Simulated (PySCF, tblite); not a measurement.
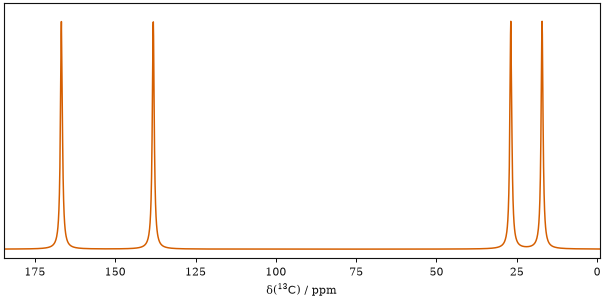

GIAO shifts, PBE0/pcSseg-1 with PySCF, at a GFN2-xTB geometry (a minimum by its frequencies), against TMS for ¹³C computed at the same level. Gas phase, fully decoupled, line heights follow the number of nuclei, widths are arbitrary (no quadrupolar broadening); values of one conformer, averaged over methyl-type rotors and exact or near symmetry; other conformers aren't averaged in.

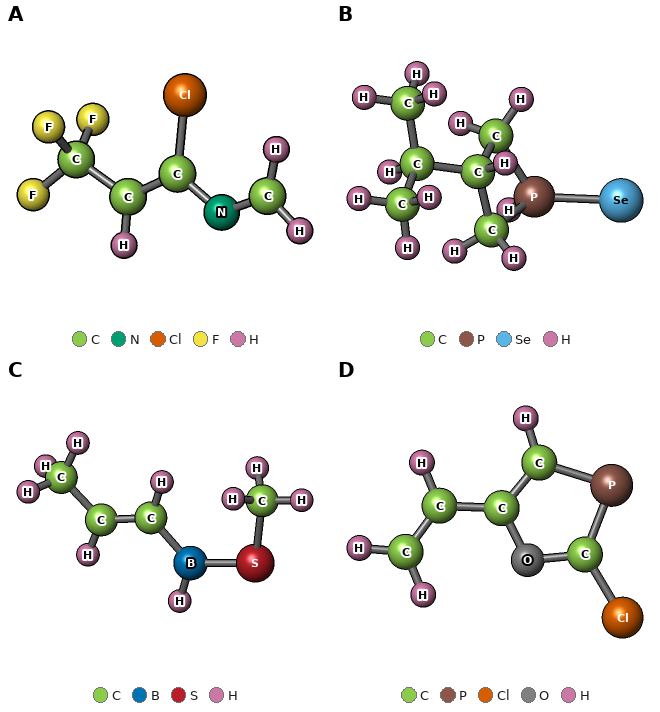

> Which molecule was computed? Choose among the lettered structures.

Structure C, C₄H₉BS, SMILES C/C=C/BSC. Its ¹³C signals: 166.7 (1 C), 138.2 (1 C), 26.9 (1 C), 17.1 (1 C) ppm.

Known limits of this run: the tight-binding geometry is rougher than a DFT one and adds to the error.
